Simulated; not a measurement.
**Two runs on BSiH₄OF**

System: BSiH₄OF, SMILES FBO[SiH3].
Method of the first run: RKS PBE0-D4/def2-TZVPP.

The geometry comes from this level: PBE0-D4/def2-TZVP. Text and figures count atoms from 1; the logs count them from 0 in places.

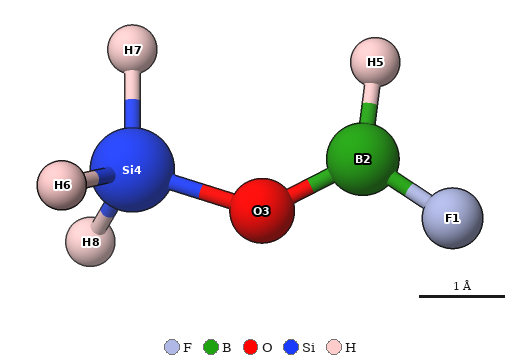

Figure 1. The structure as given in the input (ball-and-stick view, seen at a tilt; atoms are numbered from 1 in the order of the input). Bond lengths as drawn: B–F 1.32 Å, B–H 1.20 Å, B–O 1.34 Å, H–Si 1.48 Å and O–Si 1.66 Å.

**Input file, the first run**
```yaml
crystal:
  periodic: [false, false, false]
  atoms:
    - {symbol: F, position_ang: [-1.599390, -1.699161, 1.426067]}
    - {symbol: B, position_ang: [-0.685357, -0.787650, 1.132975]}
    - {symbol: O, position_ang: [-0.487466, -0.477079, -0.157613]}
    - {symbol: Si, position_ang: [0.521000, 0.572777, -0.945448]}
    - {symbol: H, position_ang: [-0.075329, -0.278522, 2.029773]}
    - {symbol: H, position_ang: [-0.317111, 1.531029, -1.702391]}
    - {symbol: H, position_ang: [1.370707, 1.295658, 0.034572]}
    - {symbol: H, position_ang: [1.365045, -0.214251, -1.873734]}
basis:
  gaussian: {orbitals: def2-TZVPP}
hamiltonian: {xc: pbe0, dispersion: d4}
output: {orbitals: {seedname: orbitals}}
```

Hardware: 2 CPU threads, shared host.

**Output (the first run)**
```
Functional definition: PBE0
  parameter a = 0.25
  parameter kappa = 0.804
  parameter beta = 0.06672455060314922
  exchange = (1 - a)*pbe_x(kappa = kappa, mu = beta*pi^2/3) + a*exact_x
  correlation = pbe_c(beta = beta)
1003 factors; their error is unknown
mean field evaluation 1: about -13375.8213 eV, gradient 5.3e1 eV
mean field evaluation 2: about -13368.5371 eV, gradient 8.4e1 eV
mean field evaluation 4: about -13380.0903 eV, gradient 4.7e0 eV
mean field evaluation 8: about -13380.1181 eV, gradient 2.4e-2 eV
mean field evaluation 16: about -13380.1499 eV, gradient 2.8e-5 eV
mean field -13380.14988323 eV, -491.7114388173 hartree, gradient 2.8e-5 eV, S^2 0.000000; 0 other end points of the search recorded, 0 dependent functions left out
reference -13380.14991647 eV, -491.7114400388 hartree; 20, 20 occupied and 171, 171 virtual orbitals, 1003 factors
Total energy: -13380.25237441 eV, -491.7152052989 hartree
```

For the second run the input was changed thus:
```diff
-  gaussian: {orbitals: def2-TZVPP}
+  gaussian: {orbitals: "def2-QZVPP.json"}
```

What does this change do to the results?

The total energy of the second run is 13.6 kcal/mol lower, which measures the change of settings and not a stability. The LUMO goes from 0.02 to −0.13 eV. The basis functions go from 191 to 361.

**Output (the second run)**
```
Functional definition: PBE0
  parameter a = 0.25
  parameter kappa = 0.804
  parameter beta = 0.06672455060314922
  exchange = (1 - a)*pbe_x(kappa = kappa, mu = beta*pi^2/3) + a*exact_x
  correlation = pbe_c(beta = beta)
1195 factors; their error is unknown
mean field evaluation 1: about -13376.1685 eV, gradient 5.5e1 eV
mean field evaluation 2: about -13368.2978 eV, gradient 8.7e1 eV
mean field evaluation 4: about -13380.6999 eV, gradient 5.0e0 eV
mean field evaluation 8: about -13380.7304 eV, gradient 2.7e-2 eV
mean field evaluation 16: about -13380.7389 eV, gradient 2.5e-5 eV
mean field -13380.73893084 eV, -491.7330859179 hartree, gradient 2.5e-5 eV, S^2 0.000000; 0 other end points of the search recorded, 0 dependent functions left out
reference -13380.73896816 eV, -491.7330872893 hartree; 20, 20 occupied and 341, 341 virtual orbitals, 1195 factors
Total energy: -13380.84142611 eV, -491.7368525494 hartree
```

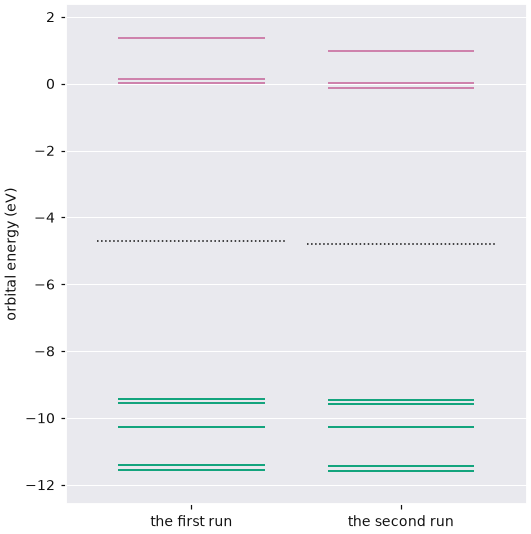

Figure 2. The five highest filled and three lowest empty orbital energies of the two runs; the dotted lines part filled from empty levels. The HOMO–LUMO gap is 9.47 eV in the first run and 9.33 eV in the second run.

**The two runs side by side**

| quantity | the first run | the second run |
| --- | --- | --- |
| outcome | converged | converged |
| total energy (hartree) | −491.715205 | −491.736853 |
| HOMO (eV) | −9.44 | −9.46 |
| LUMO (eV) | 0.02 | −0.13 |
| basis functions | 191 | 361 |
| wall time (shared host) | 2.2 s | 7 s |

Hardware for the timed run behind this: 2 threads of AMD EPYC 7R13. The machine was shared with other jobs. The program was a development build.
